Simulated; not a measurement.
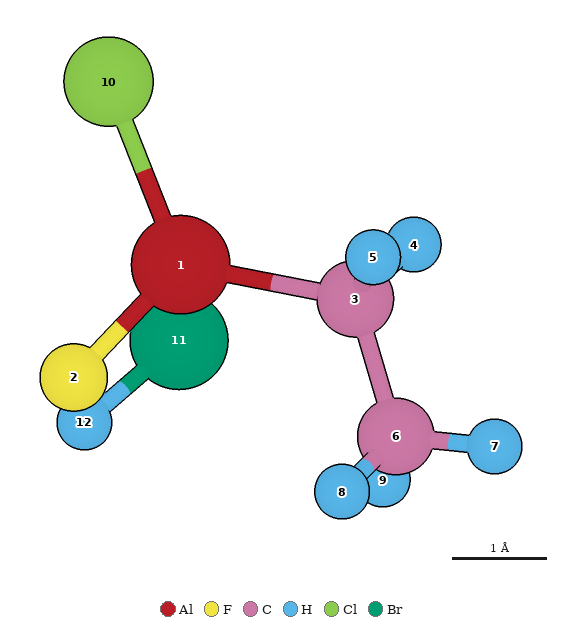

Figure 1. The structure as given in the input (ball-and-stick view, seen at a tilt; atoms are numbered from 1 in the order of the input). Sticks mark near contacts. Bond lengths as drawn: Al–C 1.95 Å, Al–Cl 2.11 Å, Al–F 1.66 Å, Br–H 1.41 Å, C–C 1.53 Å and C–H 1.09 to 1.10 Å.

Run report: C$_{2}$H$_{6}$AlBrClF, nudged elastic band

The run: nudged elastic band of C$_{2}$H$_{6}$AlBrClF. Method and program: RHF/def2-SVP.

One setting was made poor on purpose. It belongs to a series of runs on one base structure; here: an input spoilt on purpose.

## Input file
```yaml
crystal:
  periodic: [false, false, false]
  atoms:
    - { symbol: Al, position_ang: [-0.13977, 0.130681, -0.263483] }
    - { symbol: F, position_ang: [-0.447735, 0.783338, 1.234007] }
    - { symbol: C, position_ang: [1.649071, 0.181444, -1.038867] }
    - { symbol: H, position_ang: [1.822777, -0.774037, -1.548101] }
    - { symbol: H, position_ang: [1.625404, 0.924686, -1.845838] }
    - { symbol: C, position_ang: [2.807633, 0.490188, -0.080583] }
    - { symbol: H, position_ang: [3.766933, 0.506035, -0.60305] }
    - { symbol: H, position_ang: [2.683062, 1.461835, 0.401885] }
    - { symbol: H, position_ang: [2.884157, -0.255806, 0.71347] }
    - { symbol: Cl, position_ang: [-1.849386, -0.328388, -1.404811] }
    - { symbol: Br, position_ang: [0.116084, -2.404375, 1.485166] }
    - { symbol: H, position_ang: [-0.235929, -1.493701, 2.506004] }
basis:
  gaussian: { orbitals: def2-SVP }
hamiltonian:
  xc: hf
neb:
  order_check: false
  images: 5
  f_tol: 0.05
  max_iterations: 8
  spring: 20.0
  final_atoms:
    - { symbol: Al, position_ang: [-0.02229939, -0.58792083, -0.25881886] }
    - { symbol: F, position_ang: [0.09440456, 0.0514359, 1.71330095] }
    - { symbol: C, position_ang: [1.75336083, -0.16936141, -0.97229075] }
    - { symbol: H, position_ang: [2.26104028, -1.11515259, -1.18998014] }
    - { symbol: H, position_ang: [1.60418416, 0.31438979, -1.94382288] }
    - { symbol: C, position_ang: [2.6651638, 0.71226042, -0.10267483] }
    - { symbol: H, position_ang: [3.62217416, 0.90264431, -0.59430573] }
    - { symbol: H, position_ang: [2.21239052, 1.68476208, 0.10723267] }
    - { symbol: H, position_ang: [2.88764984, 0.24422789, 0.85989522] }
    - { symbol: Cl, position_ang: [-1.73484127, 0.5143104, -0.85094469] }
    - { symbol: Br, position_ang: [-0.48633138, -2.72775575, 0.4920519] }
    - { symbol: H, position_ang: [-0.1745951, -0.60194019, 2.29615613] }
  initial_path: idpp
  optimiser: cg
```

Run as:
```bash
dft run input.yaml --threads 4 --pin off --max-ram 5120MiB --backend cpu --events-out ev --progress --plain --runs-dir out
```

## Log
```
Error: YAML parse error: error: line 40 column 14: unknown variant `cg`, expected one of quadratic_models, fire, lbfgs
  --> <input>:40:14
   |
38 |     - { symbol: H, position_ang: [-0.1745951, -0.60194019, 2.29615613] }
39 |   initial_path: idpp
40 |   optimiser: cg
   |              ^ unknown variant `cg`, expected one of quadratic_models, fire, lbfgs
```

## Outcome

| quantity | value |
| --- | --- |
| outcome | refused by the program |
| hardware | 4 threads of Intel Xeon (Granite Rapids), 32 GiB of memory available, shared host |

## What went wrong

The program refused the input: “YAML parse error: error: line 40 column 14: unknown variant `cg`, expected one of quadratic_models, fire, lbfgs --> <input>:40:14 | 38 | - { symbol: H, position_ang: [-0.1745951, -0.60194019, 2.29615613] } 39 | initial_path: idpp 40 | optimiser: cg | ^ unknown variant `cg`, expected one of quadratic_models, fire, lbfgs” A deliberately poor setting: bad input.

The run behind this (12 atoms in its input) lasted 0.02 s of wall time on 4 threads of Intel Xeon 6975P-C (Granite Rapids). The machine was shared with other jobs. The program was a development build.
